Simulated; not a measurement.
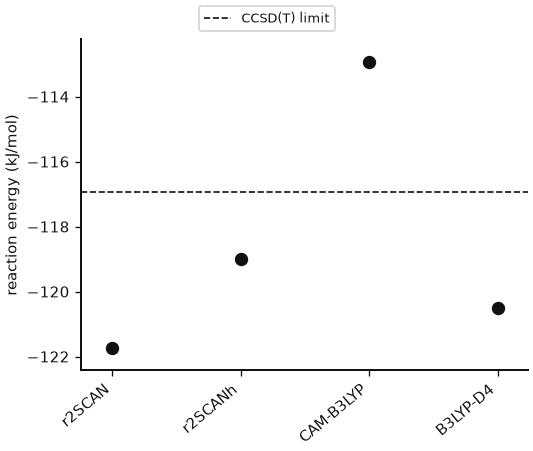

Electronic reaction energy of CH₃FGe ([CH3][Ge][F]) [singlet] + C₂H₇N (CNC) → C₂H₆FGeN (C[N](C)[Ge][F]) [singlet] + CH₄ (C) (SMILES in brackets) at several levels (functionals in def2-TZVPP unless a basis is named), isolated molecules at PBE0-D4 triple-zeta geometries, minima by their frequencies, no zero-point or thermal terms. The line is frozen-core CCSD(T) at the basis limit (MP2 extrapolated from triple and quadruple zeta, plus CCSD(T) less MP2 in a smaller set). No dispersion term is added to r2SCAN, r2SCANh and CAM-B3LYP.

What do zero-point energy and temperature add?

Zero-point change −0.6 kJ/mol; at 298.15 K and 1 bar the CCSD(T) limit plus thermal terms gives an enthalpy of reaction of −116.2 and a free energy of −103.7 kJ/mol (harmonic PBE0-D4 modes, ideal gas).

Give the values.

```csv
level,kJ/mol,less CCSD(T) limit
r2SCAN,−121.7,−4.8
r2SCANh,−119.0,−2.1
CAM-B3LYP,−112.9,4.0
B3LYP-D4,−120.5,−3.6
CCSD(T) limit,−116.9,0.0
```

Note: no scalar relativity up to krypton; outer-core shells are correlated without core-valence functions, which makes the correlated values less sure; one conformer of each flexible molecule.
